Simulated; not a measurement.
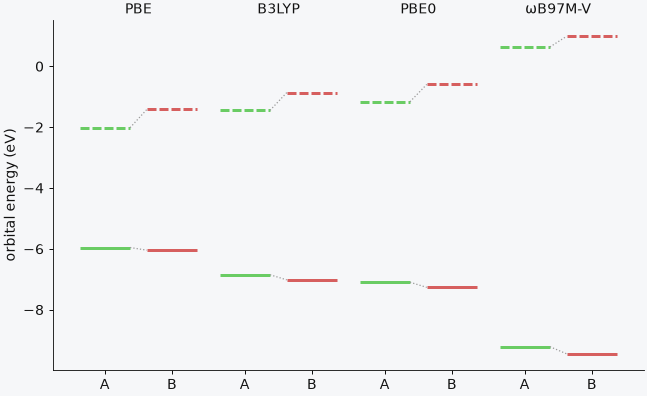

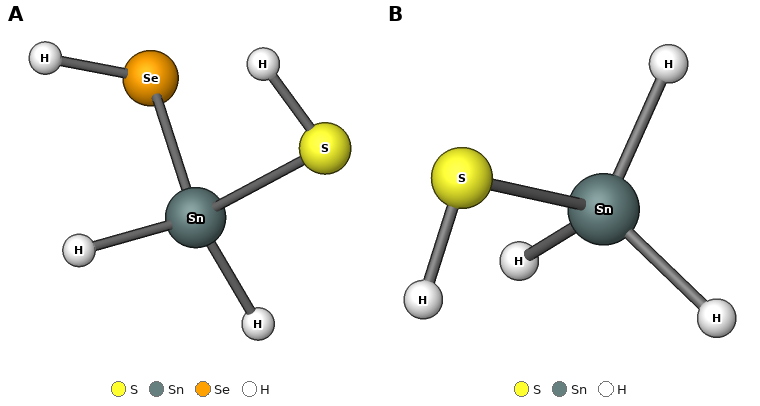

One change: A, SnH₄SeS (SMILES [SH][SnH2][SeH]), becomes B, SnH₄S (SMILES [SH][SnH3]). SeH on Sn is replaced by H. HOMO (solid) and LUMO (dashed) computed in def2-TZVPP at PBE0-D4/def2-TZVP geometries, both minima by their frequencies, gas phase. Empty levels above zero depend strongly on the basis.

What does the change do to HOMO and LUMO?

PBE: the HOMO falls by 0.09 eV, the LUMO rises by 0.60 eV, and the separation goes from 3.94 to 4.63 eV. B3LYP: the HOMO falls by 0.17 eV, the LUMO rises by 0.59 eV, and the separation goes from 5.40 to 6.16 eV. PBE0: the HOMO falls by 0.17 eV, the LUMO rises by 0.57 eV, and the separation goes from 5.93 to 6.67 eV. ωB97M-V: the HOMO falls by 0.24 eV, the LUMO rises by 0.35 eV, and the separation goes from 9.85 to 10.44 eV.

Do the functionals agree on the effect?

They agree on the direction for both levels; the HOMO shift lies between −0.24 and −0.09 eV and the LUMO shift between 0.35 and 0.60 eV, while the separations themselves differ by up to 5.9 eV between functionals.

Known limits of this run: core potentials past krypton; spin-orbit coupling is left out, and with Sn it can shift these values.
